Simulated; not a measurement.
## Ti (model cell, started as body-centred cubic): following an unstable mode

Aim: this structure of Ti (model cell, started as body-centred cubic) is to be tested for unstable modes, and one is followed downhill.

Calculated with an electronic-structure code; DFT PBEsol, scalar-relativistic, plane waves, PAW; PAW set soft_1.

This is not the structure that Ti takes at ambient pressure and room temperature (hexagonal, No. 194); it is a model or a phase of other conditions.

## 1. Starting point

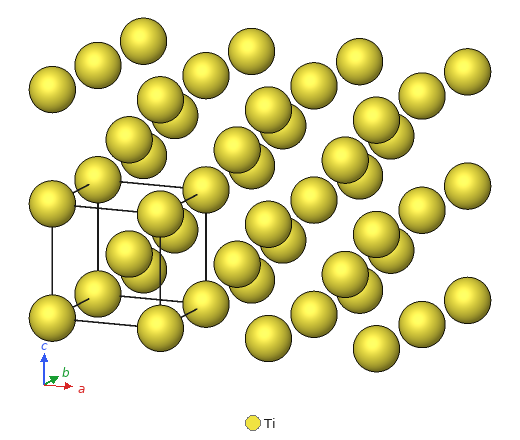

Start, viewed slightly off an axis; titanium yellow. 3×2×2 cells are drawn. This picture shows the conventional cell, with its axes. Some periodic images of atoms are drawn too.

Coordinates:

```cif
data_structure
_symmetry_space_group_name_H-M 'P 1'
_symmetry_Int_Tables_number 1
_cell_length_a 2.7787
_cell_length_b 2.7787
_cell_length_c 2.7787
_cell_angle_alpha 109.471
_cell_angle_beta 109.471
_cell_angle_gamma 109.471
_cell_volume 16.52
loop_
_atom_site_label
_atom_site_type_symbol
_atom_site_fract_x
_atom_site_fract_y
_atom_site_fract_z
_atom_site_occupancy
Ti1 Ti 0.00000 0.00000 0.00000 1
```

## 2. Response at finite wavevector

The cell comes from relaxations at this level that are not shown. Stability and thermal properties need the whole zone. Linear response on a 4×4×4 q mesh gives force constants as far as a supercell of that size would.

File input.yaml:

```yaml
crystal:
  lattice:
    - [-1.6043018255, 1.6043018255, 1.6043018255]
    - [1.6043018255, -1.6043018255, 1.6043018255]
    - [1.6043018255, 1.6043018255, -1.6043018255]
  atoms:
    - { symbol: Ti, position: [0.0, 0.0, 0.0] }
kpoints:
  mp_grid: { grid: [20, 20, 20] }
hamiltonian:
  xc: pbesol
  pseudopotentials: { kind: paw, paw: { folder: soft_1 }, xc_functional: pbe }
scf:
  occupations: { method: methfessel_paxton, width: 0.2 }
output:
  eigenvalues: true
phonons:
  method: dfpt
  qmesh: [4, 4, 4]
  temperatures: { t_max: 1000, t_step: 50 }
  qpath:
    path:
      - [[0.0, 0.0, 0.0], [0.5, -0.5, 0.5], [0.0, 0.0, 0.5], [0.0, 0.0, 0.0], [0.25, 0.25, 0.25], [0.5, -0.5, 0.5]]
      - [[0.25, 0.25, 0.25], [0.0, 0.0, 0.5]]
    npoints: 10
```

On the command line:

```sh
$ dft run input.yaml --threads 4 --pin off --max-ram 16384MiB --backend cpu --events-out ev --progress --plain --runs-dir out
```

Numbers of over 12 decimals in the logs are rounded to 6 here.

The log of the run:

```text
Engine: dft, aarch64-unknown-linux-gnu
Pseudopotentials: kind: paw
Pseudopotential: Ti, paw, valence charge 12, recommended cutoff 420 eV (normal), soft_1/Ti.paw
Functional definition: PBEsol
  exchange = pbesol_x
  correlation = pbesol_c
Crystal: 1 atoms, lattice volume = 16.517 Å³
Basis set: ecut = 420 eV, 321 PW (Γ), exchange–correlation on 40×40×40 points (8 copies of the dense FFT grid, shifted against one another)
Bands: 10, of which v1, the nominal top of the filled ones, is band 6 counted from 1 (5 counted from 0)
Symmetry: 48 space group operations
k-points: 256 of 8000
Non-local potential: Ti, projectors of the file, l = 0: 3, l = 1: 2, l = 2: 3, l = 3: 1
PAW form: soft (Blöchl's): semilocal exchange-correlation on the pseudo side does not see the compensation charge
PAW frozen core: Ti, regenerated for the run's functional, and the local potential with it (the file was generated under x = pbe(κ = 0.804, μ = 0.219515), c = pbe(β = 0.066725))
PAW one-centre angular grid: Ti, 590 points (default); XC on 64 Gauss nodes
Initial density: superposition of atomic densities (chi_scale 0.1, normalization cell)
Initial wavefunctions: pseudopotential atomic-orbital guess
Functional: x = pbesol(κ = 0.804, μ = 0.123457), c = pbesol(β = 0.046)
SCF iter   1: F=—  HF=-2473.996287 eV  |F-HF|=—  |Δ(HF+E_count)|=         —  Δρ=5.89e-2  dr2=6.06e-1  ethr=3.10e-3  ⟨swp⟩=4.2  Hψ=12743  notcnv=0
preconditioner: auto → none  [metal: Δε(μ)=0.023 eV  Ē_g=4.741 eV  σ=0.200 eV  W_gap=0.10  n_scr=0 (ndim 8)  ℏωp=18.3 eV  f_vac=0.000  D(μ)=2.11/eV (n_scr^D=42)]
SCF iter   2: F=—  HF=-2473.813099 eV  |F-HF|=—  |Δ(HF+E_count)|=   1.83e-1  S|Δr|=    0.00e0  Δρ=1.84e-2  dr2=3.79e-2  ethr=3.10e-3  ⟨swp⟩=2.9  Hψ=7060  notcnv=0  defer=9
SCF iter   3: F=—  HF=-2473.796804 eV  |F-HF|=—  |Δ(HF+E_count)|=   1.63e-2  S|Δr|=    0.00e0  Δρ=3.48e-3  dr2=1.26e-3  ethr=3.16e-4  ⟨swp⟩=2.0  Hψ=4622  notcnv=0  defer=9
SCF iter   4: F=—  HF=-2473.795987 eV  |F-HF|=—  |Δ(HF+E_count)|=   8.17e-4  S|Δr|=    0.00e0  Δρ=6.19e-4  dr2=4.60e-5  ethr=1.05e-5  ⟨swp⟩=2.0  Hψ=3077  notcnv=0  defer=9
SCF iter   5: F=—  HF=-2473.795978 eV  |F-HF|=—  |Δ(HF+E_count)|=   8.62e-6  S|Δr|=    0.00e0  Δρ=9.62e-5  dr2=1.25e-6  ethr=3.84e-7  ⟨swp⟩=2.1  Hψ=3864  notcnv=0  defer=9
SCF iter   6: F=—  HF=-2473.795980 eV  |F-HF|=—  |Δ(HF+E_count)|=   2.28e-6  S|Δr|=    0.00e0  Δρ=5.73e-6  dr2=4.10e-9  ethr=1.04e-8  ⟨swp⟩=2.2  Hψ=3892  notcnv=0  defer=9
SCF iter   7: F=—  HF=-2473.795980 eV  |F-HF|=—  |Δ(HF+E_count)|=   2.74e-9  S|Δr|=    0.00e0  Δρ=4.80e-7  dr2=2.08e-11  ethr=3.42e-11  ⟨swp⟩=2.1  Hψ=4120  notcnv=0  defer=9
SCF iter   8: F=-2473.795980 eV  HF=-2473.795980 eV  |F-HF|=4.55e-13  |Δ(HF+E_count)|=  1.36e-11  S|Δr|=    0.00e0  Δρ=2.41e-8  dr2=4.85e-14  ethr=1.00e-12  ⟨swp⟩=4.8  Hψ=8867  notcnv=0
SCF 1 converged in 8 iterations: F = -2473.795980 eV  dr2 = 4.85e-14
  greatest PAW one-centre occupation: 0.999 electrons in one spin orbital (limit 2), on the Ti atom at site 0 (counted from 0), in its partial waves of l = 0
NSCF: frozen V_eff on 256 k-points
NSCF: frozen V_eff on 641 k-points
DFPT response loops at q = (0, 0, 0) (fractional): preconditioner auto → Kerker (q_TF=auto, 2.587 Å⁻¹) (partly filled bands, converged f_vac=0.000); β = 1.00, the filter's whole step (`scf.mixing.beta` (0.50) is not read by the response loops under this deck's `scf.mixing.preconditioner`; to damp them name `kerker` or `kerker_dos`, under which they read `scf.mixing.beta`, and type it under 1.00, their step now; both keys bind the ground state too); Broyden in place of MSR1
NSCF: frozen V_eff on 8400 k-points
DFPT response loops at q = (0, 0, 0.25) (fractional): mixed as the last ones told, above
NSCF: frozen V_eff on 4224 k-points
DFPT response loops at q = (0, 0, -0.5) (fractional): mixed as the last ones told, above
NSCF: frozen V_eff on 16000 k-points
DFPT response loops at q = (0, 0.25, 0.25) (fractional): mixed as the last ones told, above
NSCF: frozen V_eff on 2232 k-points
DFPT response loops at q = (0.25, 0.25, 0.25) (fractional): mixed as the last ones told, above
NSCF: frozen V_eff on 4420 k-points
DFPT response loops at q = (0.25, 0.25, -0.25) (fractional): mixed as the last ones told, above
NSCF: frozen V_eff on 8400 k-points
DFPT response loops at q = (0.25, -0.5, -0.5) (fractional): mixed as the last ones told, above
NSCF: frozen V_eff on 1282 k-points
DFPT response loops at q = (-0.5, -0.5, -0.5) (fractional): mixed as the last ones told, above
SCF converged after 8 iterations
Stability not checked: this state was not tested for a lower state beside it, because cold or Methfessel-Paxton smearing, or corrected tetrahedra, fill the levels in a way that the test cannot read (fill_not_monotonic; see scf.lower_state_search)
Free energy (F): -2473.795980 eV
Harris-Foulkes:  -2473.795980 eV  (|F-HF|=4.55e-13)
Internal energy: -2473.796731 eV  (E = F + TS)
E sigma→0 (E₀):  -2473.796168 eV
Entropy (-TS):   0.000751 eV (0.751 meV/atom)
Fermi energy:    13.696620 eV
--- Per-component energies (eV) ---
  E_band       = -147.828610
  E_kinetic    = 282.478963
  E_local      = -846.289006  (includes V_loc(G=0)·N_el)
  E_nonlocal   = 62.295931
  E_hartree    = 336.602704
  E_xc         = -115.479495
  E_vxc        = -145.297070  (∫ρ·V_xc dr)
  E_paw        = -1017.624156  (= ΣΔE_a)
  E_vpaw       = -174.222765  (= ΣTr[D̂ρ^β])
  E_aug_tail   = -0.000077  (compensation charges beyond the density's cutoff)
  E_ewald      = -1175.920979
  E_core_change = 0.139385  (= ΣΔE_core)
  E_smearing   = 0.000751  (= −TS)
  E_closure    = -0.000000  (closes the sum)
  Σ components = -2473.795980   (vs F -2473.795980, Δ=0.00e0)
--- Band table (eV; the first three rows and the last of 256) ---
  k-point 0: bands = ["-42.4539", "-18.3596", "-18.3596", "-18.3596", "7.6725", "14.7313", "14.7313", "14.7313", "16.6232", "16.6232"]
  k-point 1: bands = ["-42.4499", "-18.3803", "-18.3659", "-18.3597", "7.7624", "14.6885", "14.7204", "14.7987", "16.5713", "16.6256"]
  k-point 2: bands = ["-42.4383", "-18.4400", "-18.3841", "-18.3602", "8.0264", "14.5667", "14.6745", "14.9977", "16.4460", "16.6344"]
  k-point 255: bands = ["-42.1735", "-18.9090", "-18.9090", "-18.9090", "11.4143", "11.4143", "17.9057", "17.9057", "17.9057", "22.4597"]
--- Phonons (Γ-DFPT): 1 representative perturbation + reference (Σ response iterations 3) ---
  ASR residual: 5.068e-6 → 0.000e0 eV/Å²; symmetrization residual: 1.213e-12 eV/Å²
  ASR residual per site (eV/Å²): 5.07e-6
  Γ frequencies (cm⁻¹): 0.00 0.00 0.00
--- Phonons (arbitrary-q DFPT): 8 irreducible q on the 4×4×4 mesh ---
  q = [0.0000, 0.0000, 0.0000] (star 1, of the zone-centre solve; hermiticity 9.12e-8, symmetrization 2.39e-7): -0.00 -0.00 -0.00
  q = [0.0000, 0.0000, 0.2500] (star 12, 2 solved perturbations in 6410 linear systems a pass and spin channel, the states on 4200 of 8000 k-point pairs; hermiticity 7.71e-14, symmetrization 3.13e-13): -80.68 91.95 164.36
  q = [0.0000, 0.0000, -0.5000] (star 6, 2 solved perturbations in 3278 linear systems a pass and spin channel, the states on 2112 of 8000 k-point pairs; hermiticity 2.20e-8, symmetrization 1.98e-8): -163.77 153.51 158.41
  q = [0.0000, 0.2500, 0.2500] (star 24, 2 solved perturbations in 12200 linear systems a pass and spin channel, the states on 8000 of 8000 k-point pairs; hermiticity 1.90e-7, symmetrization 2.82e-13): -103.50 75.99 189.58
  q = [0.2500, 0.2500, 0.2500] (star 2, 1 solved perturbation on 1116 of 8000 k-point pairs; hermiticity 3.35e-13, symmetrization 1.41e-12): -109.12 -109.12 -109.12
  q = [0.2500, 0.2500, -0.2500] (star 6, 2 solved perturbations in 3420 linear systems a pass and spin channel, the states on 2210 of 8000 k-point pairs; hermiticity 2.64e-13, symmetrization 1.18e-13): 127.10 152.49 152.49
  q = [0.2500, -0.5000, -0.5000] (star 12, 2 solved perturbations in 6410 linear systems a pass and spin channel, the states on 4200 of 8000 k-point pairs; hermiticity 1.01e-7, symmetrization 1.78e-8): 168.42 201.32 201.37
  q = [-0.5000, -0.5000, -0.5000] (star 1, 1 solved perturbation on 641 of 8000 k-point pairs; hermiticity 2.68e-8, symmetrization 1.34e-8): 224.12 224.12 224.12
  sum rule: each row above includes the acoustic sum rule's correction from the zone centre's row sums; it moved no ω² by more than (0.17 cm⁻¹)²
  mesh force constants: q→R imaginary residual 0.00e0; ASR residual 5.068e-6 → 0.000e0 eV/Å²; symmetrization residual 1.110e-15 eV/Å²
  interpolated dispersion: 62 rows × 3 modes
  density of states and harmonic sums: on the 28×28×28 q-mesh, interpolated from the force constants of a 4×4×4 supercell (no non-analytic term)
  largest difference from the sums on the solved wave vectors: F 2.09e-2 eV, S 2.65e-5 and C_V 5.69e-6 eV/K
  zero-point energy: 0.020807 eV/cell   skipped modes (ω ≤ 0): 452, of them read as no rigid motion or as one in doubt: 449 (7.316e-1 modes/cell left out, lowest -167.27 cm⁻¹)   left out of the sums: 2.44e-1 of the cell's modes: C_V's classical limit lies that fraction below 3 k_B per atom; for a crystal, a wire or a layer, F and S can be off by more, and a phonons.interpolated_qmesh denser along its periods is the remedy for the sampling
```

Elapsed: 2.3 min, on 4 threads of Arm Neoverse V1, shared host; peak memory 3.5 GiB.

Numbers from this step:

| Quantity | Value |
| --- | --- |
| volume per atom | 16.52 Å³ |
| gap on the k-mesh | 0 eV |
| sum-rule residual before enforcement | 5.07e-6 eV/Å² |
| lowest frequency on the path | -167.2 cm⁻¹ |
| highest frequency on the path or at a solved wavevector | 224.1 cm⁻¹ |
| lowest mode on the q mesh (acoustic modes at Γ apart) | -163.8 cm⁻¹ |

Frequencies (cm⁻¹) solved at each irreducible wavevector; negative means imaginary. Frequencies by wavevector, by row:

```csv
q in reciprocal lattice units,star,mode 1,mode 2,mode 3
0 0 0,1,0,0,0
0 0 0.25,12,-80.7,92,164.4
0 0 -0.5,6,-163.8,153.5,158.4
0 0.25 0.25,24,-103.5,76,189.6
0.25 0.25 0.25,2,-109.1,-109.1,-109.1
0.25 0.25 -0.25,6,127.1,152.5,152.5
0.25 -0.5 -0.5,12,168.4,201.3,201.4
-0.5 -0.5 -0.5,1,224.1,224.1,224.1
```

Interpolated from a 4×4×4 q mesh. The phonon branches at the labelled points (cm⁻¹):

```csv
point,branch 1,branch 2,branch 3
Γ,0,0,0
H,224,224,224
N,-164,154,158
Γ,0,0,0
P,-109,-109,-109
H,224,224,224
jump to P,-109,-109,-109
N,-164,154,158
```

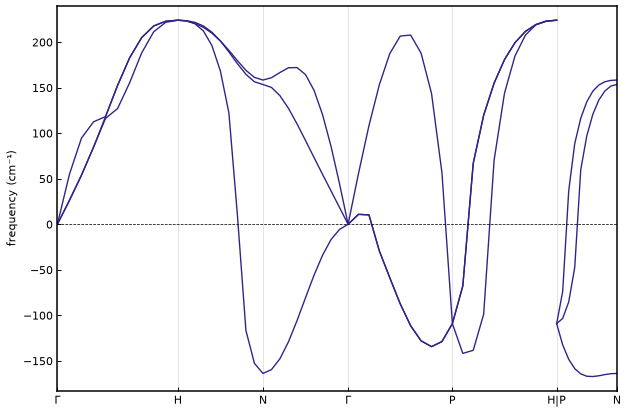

Phonon branches along the path.

Symmetry leaves 8 wavevectors to solve. The lowest mode among them, the acoustic zeros apart, lies at q = (0, 0, -0.5) and is imaginary, 163.8i cm⁻¹, so the energy falls along it. Between them the interpolated path dips to 167i cm⁻¹.

## 3. The mode frozen in, largest atomic shift 0 Å

The mode followed lies at q = (0.25, 0.25, 0.25) with frequency 109.1i cm⁻¹ and is 3-fold degenerate, one of the unstable modes though not the softest. At small amplitude the distorted cell has space group no. 139 by a symmetry search on the positions. The undistorted cell that holds it gives the zero of energy on the same k mesh.

System of this step: Ti (model cell, started as body-centred cubic). Symmetry: Im-3m, No. 229, cubic system. Conventional cell: a = 3.209 Å, b = 3.209 Å, c = 3.209 Å, α = 90.00°, β = 90.00°, γ = 90.00°. Nearest to Ti lie 8 Ti at 2.78 Å.

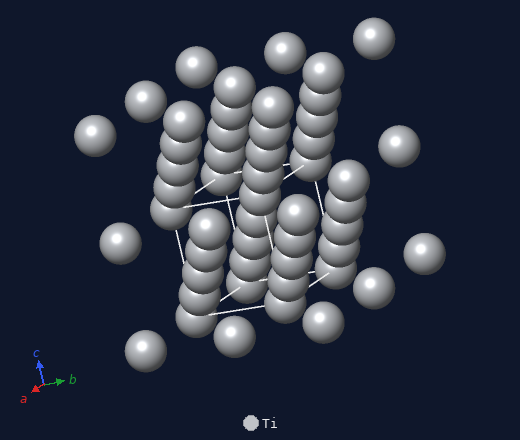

The cell of this step (titanium light grey). 2×2×2 cells are drawn. Some periodic images of atoms are drawn too.

input.yaml, the sections that differ from step 2:

```yaml
crystal:
  lattice:
    - [0.0, 3.208603651, 3.208603651]
    - [3.208603651, 0.0, 3.208603651]
    - [3.208603651, 3.208603651, 0.0]
  atoms:
    - { symbol: Ti, position: [0.0, 0.0, 0.0] }
    - { symbol: Ti, position: [0.25, 0.25, 0.25] }
    - { symbol: Ti, position: [0.5, 0.5, 0.5] }
    - { symbol: Ti, position: [0.75, 0.75, 0.75] }
kpoints:
  mp_grid: { grid: [12, 12, 12] }
output:
  forces: true
  stress: true
  eigenvalues: true
# hamiltonian, scf: as in step 2
# phonons: removed
```

The log of the run:

```text
[...]
Crystal: 4 atoms, lattice volume = 66.066 Å³
Basis set: ecut = 420 eV, 1243 PW (Γ), exchange–correlation on 64×64×64 points (8 copies of the dense FFT grid, shifted against one another)
Bands: 29, of which v1, the nominal top of the filled ones, is band 24 counted from 1 (23 counted from 0)
Symmetry: 192 space group operations
[...]
k-points: 72 of 1728
[...]
k-point 0: bands = [... 20 lower, 13.0686, 13.0686, 13.0686, 13.0686, 13.0686, 14.7324, 14.7324, 14.7324, ... 1 higher]
  k-point 1: bands = [... 20 lower, 13.0086, 13.0086, 13.1338, 13.1446, 13.1446, 14.6983, 14.6983, 14.8143, ... 1 higher]
  k-point 2: bands = [... 20 lower, 12.9812, 12.9891, 12.9891, 13.2078, 13.2078, 14.5897, 14.5897, 15.0578, ... 1 higher]
  k-point 71: bands = [... 20 lower, 13.6971, 13.6971, 13.6971, 13.6971, 13.8751, 13.8751, 13.8751, 13.8751, ... 1 higher]
[key lines of the parts left out:]
SCF converged after 7 iterations
Free energy (F): -9895.184838 eV
Fermi energy:    13.700159 eV
P = ⅓ Tr σ = -0.0305 GPa (-0.305 kbar)
```

The job ended after 2.3 s (4 threads; peak memory 0.41 GiB; 8.4 s of CPU time).

This step gave:

```yaml
pressure: -0.03048 GPa
energy_from_the_undistorted_cell: 0 meV/atom
```

The run ends at a pressure of -0.03 GPa.

## 4. The mode frozen in, largest atomic shift 0.14 Å

The atoms are moved along the unstable eigenvector, the largest shift by 0.14 Å, with the cell fixed.

input.yaml, the sections that differ from step 3:

```yaml
crystal:
  lattice:
    - [0.0, 3.208603651, 3.208603651]
    - [3.208603651, 0.0, 3.208603651]
    - [3.208603651, 3.208603651, 0.0]
  atoms:
    - { symbol: Ti, position: [0.0, 0.0, 0.0] }
    - { symbol: Ti, position: [0.2281836563, 0.2718163437, 0.2718163437] }
    - { symbol: Ti, position: [0.5, 0.5, 0.5] }
    - { symbol: Ti, position: [0.7718163437, 0.7281836563, 0.7281836563] }
# kpoints, hamiltonian, scf, output: as in step 3
```

The log of the run:

```text
[...]
Crystal: 4 atoms, lattice volume = 66.066 Å³
Basis set: ecut = 420 eV, 1243 PW (Γ), exchange–correlation on 64×64×64 points (8 copies of the dense FFT grid, shifted against one another)
Bands: 29, of which v1, the nominal top of the filled ones, is band 24 counted from 1 (23 counted from 0)
Symmetry: 16 space group operations
[...]
k-points: 163 of 1728
[...]
k-point 0: bands = [... 20 lower, 13.0376, 13.0679, 13.0679, 13.0822, 13.1171, 14.6233, 14.7745, 14.7745, ... 1 higher]
  k-point 1: bands = [... 20 lower, 12.9910, 13.0163, 13.1290, 13.1361, 13.1617, 14.6215, 14.7404, 14.8352, ... 1 higher]
  k-point 2: bands = [... 20 lower, 12.9655, 12.9685, 13.0065, 13.1906, 13.2191, 14.5444, 14.6334, 15.0704, ... 1 higher]
  k-point 162: bands = [... 20 lower, 13.3275, 13.3275, 13.6469, 13.6778, 13.7198, 14.0721, 14.1755, 14.1755, ... 1 higher]
[key lines of the parts left out:]
SCF converged after 8 iterations
Free energy (F): -9895.202789 eV
Fermi energy:    13.683988 eV
P = ⅓ Tr σ = 0.5522 GPa (5.522 kbar)
```

The job ended after 4.7 s (4 threads; peak memory 0.52 GiB; 18 s of CPU time).

This step gave:

- pressure: 0.5522 GPa
- energy from the undistorted cell: -4.339 meV/atom

The energy, extrapolated to zero smearing, is -4.34 meV/atom against the undistorted cell.

The run ends at a pressure of 0.55 GPa, with forces up to 0.023 eV/Å.

## 5. Energy along the mode, all amplitudes (two of the runs are shown above)

An imaginary frequency means negative curvature, so the energy should fall and then rise again as anharmonic terms take over.

This step gave:

* depth at the lowest point sampled: 4.339 meV/atom
* largest atomic shift at that point: 0.14 Å

Table of energy from the parent by largest atomic shift:

```csv
largest atomic shift (Å),energy from the parent (meV/atom)
0.0000,0
0.0400,-0.678
0.0800,-2.41
0.1400,-4.34
0.2200,6.51
```

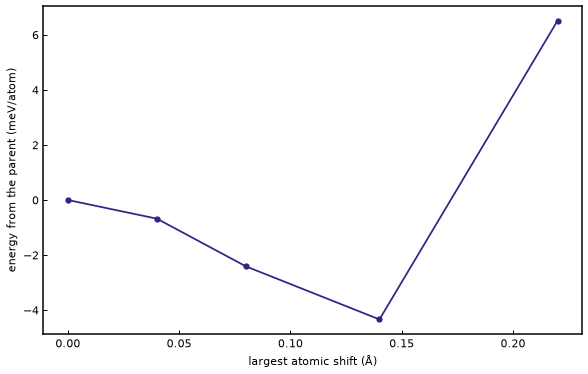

Energy from the parent against largest atomic shift.

Displacement at unit largest shift by atom:

```csv
atom,x (Å),y (Å),z (Å),size
Ti1,0.00,0.00,0.00,0.00
Ti2,1.00,0.00,0.00,1.00
Ti3,0.00,0.00,0.00,0.00
Ti4,-1.00,0.00,0.00,1.00
```

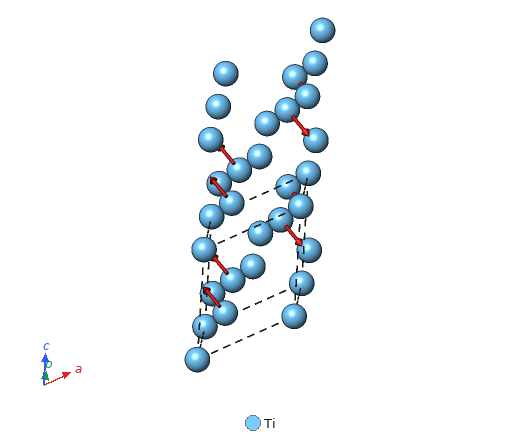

Displacement at unit largest shift as arrows, the longest 1 Å. 1×2×2 cells are drawn. Some periodic images of atoms are drawn too.

The lowest of the steps tried is at 0.14 Å, 4.34 meV/atom below the parent; the bottom of the well need not coincide with a step.

(Part 1 of 2 ends here.)

[Logs are printed without paths, hosts, clocks, repeated set-up lines and the standing remarks that a program may print on its own settings, such as how far it seeks lower states.]

[Hosts, paths, dates, database ids (printed as entryN), source tags and the programs' standing remarks are cut or masked in the printed files.]
